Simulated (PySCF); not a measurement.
# 2,2,2-trifluoroethyl methyl ether (C₃H₅F₃O): NMR shifts at several levels of theory

Aim: compute the NMR shifts of 2,2,2-trifluoroethyl methyl ether (C₃H₅F₃O) (`COCC(F)(F)F`) at several levels, and see how far they spread and what each costs.

The runs use PySCF 2.14.0, with density-fitted response routines of our own; the level of theory stands in each step. All values are computed, except where a source is named. Atoms are numbered from 0 throughout.

### 1 The starting structure

12 atoms, charge 0, multiplicity 1; geometry from: GFN2-xTB. The atoms were then displaced at random by about 0.01 Å, so the start is not that level's minimum.

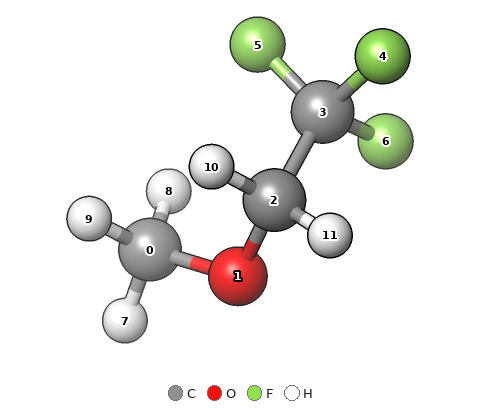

The starting geometry (carbon grey, oxygen red, fluorine green, hydrogen white), atoms numbered; sticks join atoms by distance.

### 2 Geometry optimisation at PBE0-D3(BJ)/def2-SVP

Job settings and geometry (Å):

```
{"job": {"xc": "PBE0", "basis": "def2-SVP", "d3": "d3bj", "grid": 1, "shake": 0.01, "kind": "geom"}, "charge": 0, "multiplicity": 1}
C      1.677420    -0.276710    -0.110410
O      0.628270     0.113090    -1.022720
C     -0.508440     0.692880    -0.446560
C     -1.315350    -0.292250     0.359680
F     -2.579730     0.200180     0.558390
F     -0.848660    -0.555640     1.577370
F     -1.490290    -1.468110    -0.255760
H      2.524000    -0.524170    -0.735770
H      1.365730    -1.098100     0.525470
H      1.925710     0.588270     0.541240
H     -0.237700     1.519380     0.250280
H     -1.101260     1.072920    -1.250240
```

The run is started by

```sh
$ OMP_NUM_THREADS=1 python probes_run.py task.json out
```

This one command runs all jobs of the session in turn.

What it wrote:

```text
step   0  E = -491.20351902  max force = 0.047373
step   1  E = -491.20839031  max force = 0.017598
step   2  E = -491.20898289  max force = 0.004351
step   3  E = -491.20911141  max force = 0.000968
step   4  E = -491.20912811  max force = 0.000450
step   5  E = -491.20914477  max force = 0.000752
step   6  E = -491.20917396  max force = 0.001408
step   7  E = -491.20920416  max force = 0.001935
step   8  E = -491.20914736  max force = 0.001491
step   9  E = -491.20921389  max force = 0.001465
step  10  E = -491.20920622  max force = 0.000368
step  11  E = -491.20920133  max force = 0.000602
step  12  E = -491.20920107  max force = 0.000644
step  13  E = -491.20920290  max force = 0.000405
step  14  E = -491.20920428  max force = 0.000272
step  15  E = -491.20920471  max force = 0.000315
optimisation converged
```

It took 90 s on 1 thread of Arm Neoverse V1, shared host; peak memory 0.51 GiB.

Along the way: (the energy doesn't fall at every step)

```
step  energy from step 0 (eV)  largest force component (eV/Å)
   0                   0.0000                          2.4360
   1                  -0.1326                          0.9049
   2                  -0.1487                          0.2237
   3                  -0.1522                          0.0498
   4                  -0.1526                          0.0231
   5                  -0.1531                          0.0387
   6                  -0.1539                          0.0724
   7                  -0.1547                          0.0995
   8                  -0.1532                          0.0767
   9                  -0.1550                          0.0753
  10                  -0.1548                          0.0189
  11                  -0.1546                          0.0310
  12                  -0.1546                          0.0331
  13                  -0.1547                          0.0208
  14                  -0.1547                          0.0140
  15                  -0.1547                          0.0162
```

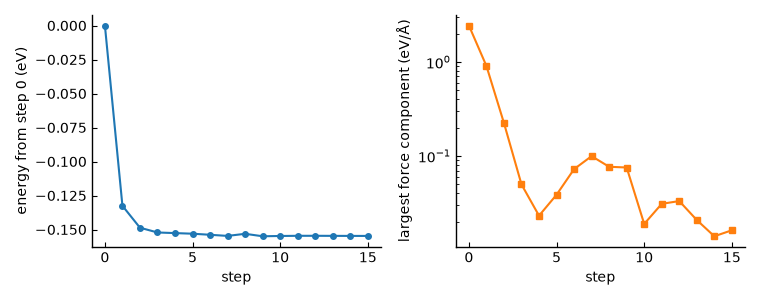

Energy and force, step by step.

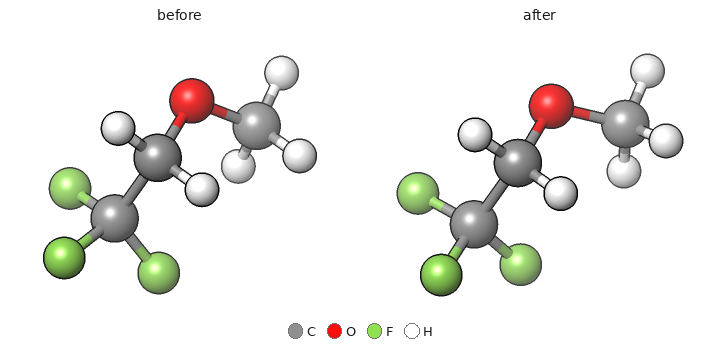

The geometry before (left) and after (right).

Close pairs (by a distance rule), those that changed most:

```
  bond  before (Å)  after (Å)  change (Å)
 C0–O1       1.444      1.404      -0.040
 C3–F4       1.371      1.337      -0.034
C2–H11       1.069      1.101      +0.033
 C0–H8       1.085      1.103      +0.018
 C0–H7       1.081      1.098      +0.017
 O1–C2       1.400      1.384      -0.016
 C2–C3       1.507      1.518      +0.011
 C3–F5       1.330      1.339      +0.009
```

The end geometry stands in the next job.

```
                         at the end point                value
  point group (found at 0.08 Å tolerance)                   C1
rotational constants (GHz, main isotopes)  4.654, 1.822, 1.759
                        dipole moment (D)                 2.08
```

### 3 NMR shieldings: PBE0/6-31G*

Job settings and geometry (Å):

```
{"job": {"kind": "nmr", "xc": "PBE0", "basis": "6-31G*", "pop": true}, "charge": 0, "multiplicity": 1}
C      1.716540    -0.069425    -0.172836
O      0.572270    -0.014868    -0.983721
C     -0.547274     0.556841    -0.405494
C     -1.376333    -0.422217     0.405935
F     -2.458828     0.197741     0.887247
F     -0.697140    -0.915190     1.449410
F     -1.783955    -1.454327    -0.328293
H      2.546661    -0.406784    -0.807952
H      1.607599    -0.771800     0.670453
H      1.969223     0.928604     0.233977
H     -0.301456     1.409801     0.256162
H     -1.199895     0.927492    -1.211205
```

With the program's defaults for keys left out, this is: GIAO PBE0/6-31G* NMR shielding, non-relativistic, gas phase.

What it wrote:

```text
coarse grid: 10704 points
cycle   1  E = -491.4108297997  dE =  1.058e+00  |g| = 9.765e-01  |ddm| = 3.153e+00
cycle   2  E = -491.2241380664  dE =  1.867e-01  |g| = 1.457e+00  |ddm| = 1.542e+00
cycle   3  E = -491.5774803246  dE = -3.533e-01  |g| = 6.127e-02  |ddm| = 9.719e-01
cycle   4  E = -491.5779659781  dE = -4.857e-04  |g| = 3.917e-02  |ddm| = 6.802e-02
cycle   5  E = -491.5782432825  dE = -2.773e-04  |g| = 7.917e-03  |ddm| = 2.994e-02
cycle   6  E = -491.5782537050  dE = -1.042e-05  |g| = 2.379e-03  |ddm| = 7.887e-03
cycle   7  E = -491.5782549355  dE = -1.230e-06  |g| = 2.897e-04  |ddm| = 2.310e-03
final grid: 106504 points
cycle   8  E = -491.5621382186  dE = -2.171e-05  |g| = 1.042e-02  |ddm| = 1.890e-02
cycle   9  E = -491.5621210393  dE =  1.718e-05  |g| = 1.454e-02  |ddm| = 1.574e-02
cycle  10  E = -491.5621589856  dE = -3.795e-05  |g| = 8.885e-04  |ddm| = 9.050e-03
cycle  11  E = -491.5621591701  dE = -1.845e-07  |g| = 1.642e-04  |ddm| = 9.831e-04
cycle  12  E = -491.5621591746  dE = -4.531e-09  |g| = 7.072e-05  |ddm| = 1.739e-04
cycle  13  E = -491.5621591754  dE = -7.535e-10  |g| = 1.671e-05  |ddm| = 5.084e-05
converged SCF energy = -491.5621591754

GIAO shielding tensors (ppm)
atom      isotropic    diamagn.    paramagn.     s11        s22        s33       span
  0 C      137.283     245.730    -108.447    105.261    117.263    189.325     84.064
  1 O      336.427     388.004     -51.578    321.701    323.824    363.755     42.054
  2 C      126.415     247.389    -120.973    102.020    114.700    162.526     60.507
  3 C       70.894     241.536    -170.642     66.273     70.345     76.063      9.790
  4 F      286.105     470.465    -184.360    211.036    291.259    356.020    144.984
  5 F      284.133     474.972    -190.838    213.673    284.201    354.526    140.853
  6 F      287.790     471.952    -184.161    211.335    296.347    355.689    144.355
  7 H       28.421      28.762      -0.341     24.688     26.165     34.410      9.722
  8 H       28.230      29.366      -1.136     23.548     27.799     33.343      9.795
  9 H       29.024      29.121      -0.097     25.735     26.853     34.483      8.748
 10 H       28.865      29.756      -0.891     25.285     29.488     31.822      6.537
 11 H       28.290      28.602      -0.312     24.199     28.461     32.211      8.012
```

Wall time 9.5 s (1 thread of Arm Neoverse V1, shared host); peak memory 0.6 GiB.

The references, computed at this level on geometries of the same kind, shield at (ppm): 1H TMS 31.96, 13C TMS 194.1, 19F CFCl3 198.9, 17O H2O 324.2. Their shielding less the atom's gives the shift. The references are single molecules in the gas phase, so shifts against H2O, NH3, PH3, H3PO4 or CFCl3 are not on the usual liquid scales and can be off by tens of ppm. Atoms listed in one row are averaged.

```
     atoms                              environment  σ (ppm)  δ (ppm)
        C3                               CF3 carbon     70.9    123.2
        C2                      sp3 CH2 bonded to O    126.4     67.7
        C0                methyl carbon bonded to O    137.3     56.9
H7, H8, H9  hydrogen on a methyl carbon bonded to O    28.56     3.40
  H10, H11       hydrogen on an sp3 CH2 bonded to O    28.58     3.39
        O1                             ether oxygen    336.4    -12.2
F4, F5, F6                  fluorine of a CF3 group    286.0    -87.1
```

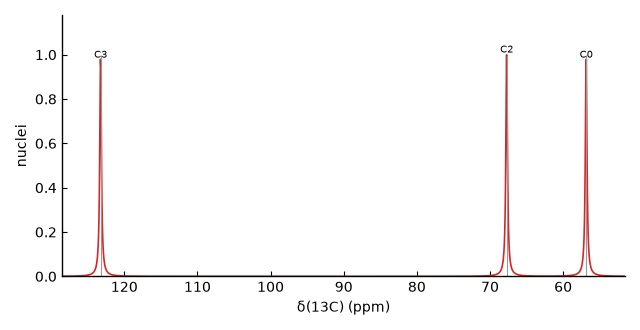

13C lines at the computed shifts, without couplings. Lines are broadened to a width of 0.27 ppm (Lorentzian).

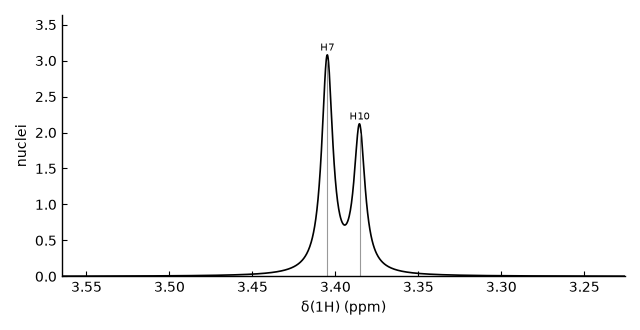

1H lines at the computed shifts, without couplings. Lines are broadened to a width of 0.01 ppm (Lorentzian).

The run also stored atomic charges by several schemes (e):

```
     atoms  Mulliken    IAO  Hirshfeld  ESP fit
        C0     -0.28  -0.20      -0.02    -0.15
        O1     -0.46  -0.37      -0.15    -0.24
        C2     -0.20  -0.10      -0.01    -0.17
        C3      0.92   0.80       0.24     0.44
F4, F5, F6     -0.30  -0.28      -0.09    -0.15
```

Mulliken charges:

```
atom  value (e)
  C0      -0.28
  O1      -0.46
  C2      -0.20
  C3       0.92
  F4      -0.30
  F5      -0.30
  F6      -0.29
  H7       0.19
  H8       0.18
  H9       0.16
 H10       0.17
 H11       0.20
```

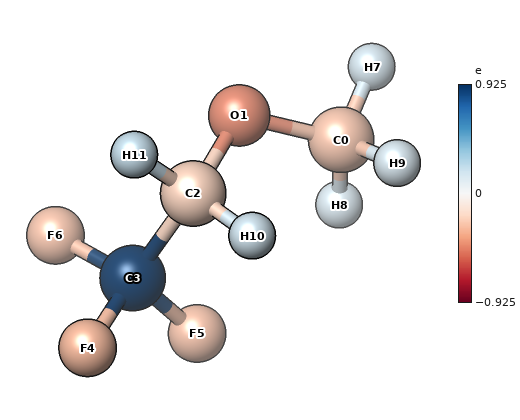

Mulliken charges, as colours on the atoms.

Mayer bond orders: C0–O1 0.92, O1–C2 0.96, C2–C3 0.93, C3–F4 0.96, C3–F5 0.97, C3–F6 1.00.

### 4 Shielding tensors: PBE0/6-311+G(2d,p)

Same as in step 3 but for these lines:

```diff
@@ -1,2 +1,2 @@
-{"job": {"kind": "nmr", "xc": "PBE0", "basis": "6-31G*", "pop": true}, "charge": 0, "multiplicity": 1}
+{"job": {"kind": "nmr", "xc": "PBE0", "basis": "6-311+G(2d,p)", "pop": true}, "charge": 0, "multiplicity": 1}
 C      1.716540    -0.069425    -0.172836
```

With the program's defaults for keys left out, this is: GIAO PBE0/6-311+G(2d,p) NMR shielding, non-relativistic, gas phase.

What it wrote:

```text
coarse grid: 10704 points
cycle   1  E = -491.5557539280  dE =  1.078e+00  |g| = 9.779e-01  |ddm| = 2.815e+00
cycle   2  E = -491.3550530543  dE =  2.007e-01  |g| = 1.514e+00  |ddm| = 1.282e+00
cycle   3  E = -491.7122823941  dE = -3.572e-01  |g| = 7.553e-02  |ddm| = 7.937e-01
cycle   4  E = -491.7128022767  dE = -5.199e-04  |g| = 5.395e-02  |ddm| = 6.808e-02
cycle   5  E = -491.7132671118  dE = -4.648e-04  |g| = 1.040e-02  |ddm| = 3.173e-02
cycle   6  E = -491.7132830231  dE = -1.591e-05  |g| = 2.833e-03  |ddm| = 8.014e-03
cycle   7  E = -491.7132846695  dE = -1.646e-06  |g| = 3.835e-04  |ddm| = 2.167e-03
final grid: 106504 points
cycle   8  E = -491.7324233190  dE = -5.801e-05  |g| = 1.016e-02  |ddm| = 4.454e-02
cycle   9  E = -491.7324059631  dE =  1.736e-05  |g| = 1.439e-02  |ddm| = 1.245e-02
cycle  10  E = -491.7324410642  dE = -3.510e-05  |g| = 1.213e-03  |ddm| = 7.523e-03
cycle  11  E = -491.7324413587  dE = -2.945e-07  |g| = 2.928e-04  |ddm| = 1.057e-03
cycle  12  E = -491.7324413759  dE = -1.721e-08  |g| = 9.564e-05  |ddm| = 2.361e-04
cycle  13  E = -491.7324413771  dE = -1.172e-09  |g| = 2.587e-05  |ddm| = 5.525e-05
cycle  14  E = -491.7324413772  dE = -9.902e-11  |g| = 5.442e-06  |ddm| = 1.748e-05
converged SCF energy = -491.7324413772

GIAO shielding tensors (ppm)
atom      isotropic    diamagn.    paramagn.     s11        s22        s33       span
  0 C      126.921     245.068    -118.147     91.966    104.087    184.709     92.744
  1 O      323.689     374.578     -50.889    307.122    309.035    354.910     47.788
  2 C      115.913     244.020    -128.107     91.280    102.194    154.265     62.985
  3 C       57.378     250.786    -193.408     51.993     57.540     62.600     10.607
  4 F      261.264     462.940    -201.676    178.085    262.334    343.372    165.287
  5 F      259.945     467.824    -207.879    180.639    262.118    337.079    156.440
  6 F      264.877     462.664    -197.787    178.567    271.651    344.413    165.846
  7 H       27.948      29.546      -1.598     24.294     25.545     34.006      9.712
  8 H       27.621      29.446      -1.825     23.033     27.106     32.725      9.692
  9 H       28.467      29.120      -0.652     25.089     26.212     34.102      9.013
 10 H       28.199      29.514      -1.315     24.560     28.697     31.340      6.780
 11 H       27.605      29.278      -1.674     23.462     27.686     31.667      8.205
```

Wall time 25 s (1 thread of Arm Neoverse V1, shared host); peak memory 0.97 GiB.

Key values: δ C3 129.1, C2 70.5, C0 59.5, O1 2.9, H10 3.61, H7 3.50 ppm (means over like atoms).

### 5 NMR shieldings: PBE0/def2-SVP

Same as in step 4 but for these lines:

```diff
@@ -1,2 +1,2 @@
-{"job": {"kind": "nmr", "xc": "PBE0", "basis": "6-311+G(2d,p)", "pop": true}, "charge": 0, "multiplicity": 1}
+{"job": {"kind": "nmr", "xc": "PBE0", "basis": "def2-SVP", "pop": true}, "charge": 0, "multiplicity": 1}
 C      1.716540    -0.069425    -0.172836
```

Method: GIAO PBE0/def2-SVP NMR shielding, non-relativistic, gas phase.

What it wrote:

```text
coarse grid: 10704 points
cycle   1  E = -490.9655275408  dE =  1.016e+00  |g| = 9.727e-01  |ddm| = 3.428e+00
cycle   2  E = -490.7847587101  dE =  1.808e-01  |g| = 1.435e+00  |ddm| = 1.696e+00
cycle   3  E = -491.1307848482  dE = -3.460e-01  |g| = 6.197e-02  |ddm| = 1.046e+00
cycle   4  E = -491.1312361427  dE = -4.513e-04  |g| = 3.984e-02  |ddm| = 7.063e-02
cycle   5  E = -491.1315194844  dE = -2.833e-04  |g| = 7.992e-03  |ddm| = 3.353e-02
cycle   6  E = -491.1315295773  dE = -1.009e-05  |g| = 2.354e-03  |ddm| = 7.924e-03
cycle   7  E = -491.1315307936  dE = -1.216e-06  |g| = 2.484e-04  |ddm| = 2.365e-03
final grid: 106504 points
cycle   8  E = -491.2027803872  dE = -2.732e-05  |g| = 9.802e-03  |ddm| = 2.215e-02
cycle   9  E = -491.2027646877  dE =  1.570e-05  |g| = 1.369e-02  |ddm| = 1.569e-02
cycle  10  E = -491.2027988091  dE = -3.412e-05  |g| = 8.541e-04  |ddm| = 9.184e-03
cycle  11  E = -491.2027989802  dE = -1.711e-07  |g| = 1.578e-04  |ddm| = 1.010e-03
cycle  12  E = -491.2027989845  dE = -4.309e-09  |g| = 6.547e-05  |ddm| = 1.692e-04
cycle  13  E = -491.2027989851  dE = -6.327e-10  |g| = 1.620e-05  |ddm| = 5.302e-05
converged SCF energy = -491.2027989851

GIAO shielding tensors (ppm)
atom      isotropic    diamagn.    paramagn.     s11        s22        s33       span
  0 C      137.389     243.757    -106.368    104.489    117.225    190.454     85.965
  1 O      342.011     392.202     -50.191    327.221    328.439    370.374     43.153
  2 C      126.495     249.718    -123.223    100.723    114.490    164.272     63.549
  3 C       66.341     247.019    -180.678     60.930     66.543     71.550     10.619
  4 F      286.248     468.485    -182.237    209.159    295.952    353.632    144.472
  5 F      286.243     475.033    -188.790    213.548    291.533    353.649    140.101
  6 F      289.226     470.911    -181.685    210.681    302.129    354.869    144.188
  7 H       27.942      28.566      -0.624     24.117     25.542     34.167     10.050
  8 H       27.754      30.806      -3.052     23.005     27.375     32.882      9.878
  9 H       28.604      29.888      -1.284     25.242     26.282     34.287      9.045
 10 H       28.426      31.759      -3.333     24.801     28.843     31.634      6.833
 11 H       27.689      29.357      -1.669     23.531     27.675     31.860      8.329
```

Run time: 9.9 s. Hardware: 1 thread of Arm Neoverse V1, shared host; peak memory 0.64 GiB.

In short: δ C3 127.4, C2 67.2, C0 56.3, O1 1.0, H10 3.28, H7 3.24 ppm (means over like atoms).

### 6 NMR shieldings: PBE0/def2-TZVP

Same as in step 5 but for these lines:

```diff
@@ -1,2 +1,2 @@
-{"job": {"kind": "nmr", "xc": "PBE0", "basis": "def2-SVP", "pop": true}, "charge": 0, "multiplicity": 1}
+{"job": {"kind": "nmr", "xc": "PBE0", "basis": "def2-TZVP", "pop": true}, "charge": 0, "multiplicity": 1}
 C      1.716540    -0.069425    -0.172836
```

Method: GIAO PBE0/def2-TZVP NMR shielding, non-relativistic, gas phase.

What it wrote:

```text
coarse grid: 10704 points
cycle   1  E = -491.6196374957  dE =  1.064e+00  |g| = 9.893e-01  |ddm| = 2.609e+00
cycle   2  E = -491.4182002180  dE =  2.014e-01  |g| = 1.526e+00  |ddm| = 1.181e+00
cycle   3  E = -491.7771452740  dE = -3.589e-01  |g| = 7.280e-02  |ddm| = 7.382e-01
cycle   4  E = -491.7776337595  dE = -4.885e-04  |g| = 5.281e-02  |ddm| = 6.628e-02
cycle   5  E = -491.7780791562  dE = -4.454e-04  |g| = 1.004e-02  |ddm| = 3.017e-02
cycle   6  E = -491.7780940849  dE = -1.493e-05  |g| = 2.764e-03  |ddm| = 7.745e-03
cycle   7  E = -491.7780956622  dE = -1.577e-06  |g| = 3.867e-04  |ddm| = 2.298e-03
final grid: 106504 points
cycle   8  E = -491.7830580621  dE = -8.536e-05  |g| = 9.795e-03  |ddm| = 4.697e-02
cycle   9  E = -491.7830428616  dE =  1.520e-05  |g| = 1.372e-02  |ddm| = 1.107e-02
cycle  10  E = -491.7830747888  dE = -3.193e-05  |g| = 1.182e-03  |ddm| = 6.563e-03
cycle  11  E = -491.7830750611  dE = -2.723e-07  |g| = 2.875e-04  |ddm| = 1.117e-03
cycle  12  E = -491.7830750778  dE = -1.670e-08  |g| = 9.555e-05  |ddm| = 2.627e-04
cycle  13  E = -491.7830750790  dE = -1.174e-09  |g| = 2.491e-05  |ddm| = 5.628e-05
cycle  14  E = -491.7830750791  dE = -9.118e-11  |g| = 5.353e-06  |ddm| = 1.711e-05
converged SCF energy = -491.7830750791

GIAO shielding tensors (ppm)
atom      isotropic    diamagn.    paramagn.     s11        s22        s33       span
  0 C      125.830     245.241    -119.411     90.301    102.716    184.474     94.173
  1 O      327.295     385.429     -58.134    310.470    312.912    358.503     48.033
  2 C      114.674     247.695    -133.022     89.494    100.638    153.888     64.394
  3 C       53.780     243.693    -189.913     48.456     53.623     59.261     10.805
  4 F      260.925     466.024    -205.099    176.298    262.595    343.882    167.584
  5 F      260.405     472.391    -211.986    180.123    261.790    339.302    159.179
  6 F      265.095     467.645    -202.550    177.504    272.283    345.497    167.994
  7 H       27.922      28.858      -0.936     24.297     25.523     33.947      9.650
  8 H       27.624      30.089      -2.464     23.127     27.049     32.696      9.569
  9 H       28.489      29.792      -1.303     25.108     26.304     34.055      8.947
 10 H       28.238      31.061      -2.823     24.634     28.773     31.306      6.671
 11 H       27.636      29.551      -1.915     23.564     27.732     31.613      8.050
```

It took 30 s on 1 thread of Arm Neoverse V1, shared host; peak memory 0.95 GiB.

This run: δ C3 132.9, C2 72.0, C0 60.8, O1 5.3, H10 3.54, H7 3.47 ppm (means over like atoms).

### 7 NMR shieldings: PBE0/cc-pVDZ

Same as in step 6 but for these lines:

```diff
@@ -1,2 +1,2 @@
-{"job": {"kind": "nmr", "xc": "PBE0", "basis": "def2-TZVP", "pop": true}, "charge": 0, "multiplicity": 1}
+{"job": {"kind": "nmr", "xc": "PBE0", "basis": "cc-pVDZ", "pop": true}, "charge": 0, "multiplicity": 1}
 C      1.716540    -0.069425    -0.172836
```

With the program's defaults for keys left out, this is: GIAO PBE0/cc-pVDZ NMR shielding, non-relativistic, gas phase.

What it wrote:

```text
coarse grid: 10704 points
cycle   1  E = -491.4280162811  dE =  1.096e+00  |g| = 9.753e-01  |ddm| = 5.950e+00
cycle   2  E = -491.2408185339  dE =  1.872e-01  |g| = 1.450e+00  |ddm| = 2.999e+00
cycle   3  E = -491.5924754617  dE = -3.517e-01  |g| = 6.467e-02  |ddm| = 1.801e+00
cycle   4  E = -491.5929982873  dE = -5.228e-04  |g| = 4.109e-02  |ddm| = 1.333e-01
cycle   5  E = -491.5932991936  dE = -3.009e-04  |g| = 8.099e-03  |ddm| = 5.813e-02
cycle   6  E = -491.5933097795  dE = -1.059e-05  |g| = 2.502e-03  |ddm| = 1.321e-02
cycle   7  E = -491.5933111522  dE = -1.373e-06  |g| = 2.762e-04  |ddm| = 4.160e-03
final grid: 106504 points
cycle   8  E = -491.5983470241  dE = -2.866e-05  |g| = 9.804e-03  |ddm| = 4.815e-02
cycle   9  E = -491.5983320929  dE =  1.493e-05  |g| = 1.359e-02  |ddm| = 2.996e-02
cycle  10  E = -491.5983658404  dE = -3.375e-05  |g| = 9.330e-04  |ddm| = 1.669e-02
cycle  11  E = -491.5983660390  dE = -1.986e-07  |g| = 1.888e-04  |ddm| = 1.787e-03
cycle  12  E = -491.5983660454  dE = -6.373e-09  |g| = 7.251e-05  |ddm| = 3.005e-04
cycle  13  E = -491.5983660461  dE = -7.665e-10  |g| = 1.662e-05  |ddm| = 9.819e-05
converged SCF energy = -491.5983660461

GIAO shielding tensors (ppm)
atom      isotropic    diamagn.    paramagn.     s11        s22        s33       span
  0 C      139.781     245.412    -105.631    106.374    119.209    193.761     87.387
  1 O      336.455     389.415     -52.961    321.637    323.168    364.559     42.922
  2 C      127.821     249.250    -121.429    102.711    115.499    165.252     62.540
  3 C       70.032     249.932    -179.900     64.908     70.366     74.823      9.915
  4 F      283.758     469.599    -185.842    208.308    290.156    352.809    144.501
  5 F      283.211     474.904    -191.693    212.976    283.459    353.198    140.222
  6 F      286.941     471.336    -184.395    209.737    296.631    354.455    144.718
  7 H       27.854      28.892      -1.037     24.116     25.451     33.996      9.881
  8 H       27.672      31.179      -3.506     22.959     27.173     32.886      9.927
  9 H       28.498      30.182      -1.684     25.083     26.234     34.178      9.094
 10 H       28.419      31.845      -3.426     24.759     28.942     31.556      6.797
 11 H       27.708      29.697      -1.989     23.546     27.829     31.749      8.202
```

Run time: 11 s. Hardware: 1 thread of Arm Neoverse V1, shared host; peak memory 0.68 GiB.

In short: δ C3 126.7, C2 68.9, C0 57.0, O1 6.9, H7 3.28, H10 3.23 ppm (means over like atoms).

(Continued in part 2 of 2.)
